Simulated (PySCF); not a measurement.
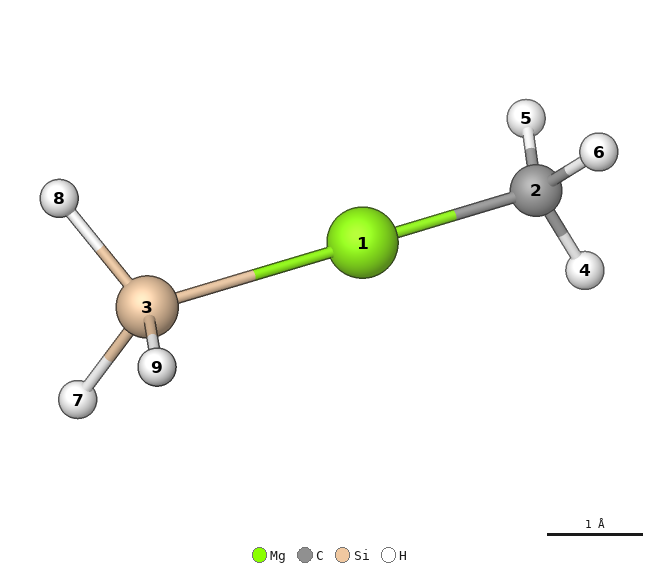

Computed geometry: PBE0-D4/def2-TZVP optimisation. No frequency run is at hand to confirm it as a minimum.

Give the bond lengths.

```csv
bond,length (Å)
Mg1–C2,2.082
Mg1–Si3,2.583
C2–H4,1.095
C2–H5,1.095
C2–H6,1.095
Si3–H7,1.496
Si3–H8,1.496
Si3–H9,1.496
```

Timing: the PBE0-D4/def2-TZVP relaxation behind this (9 atoms in its input) took 38 s of wall time on 4 threads of Arm Neoverse V1. The host was shared, so the time is rough.
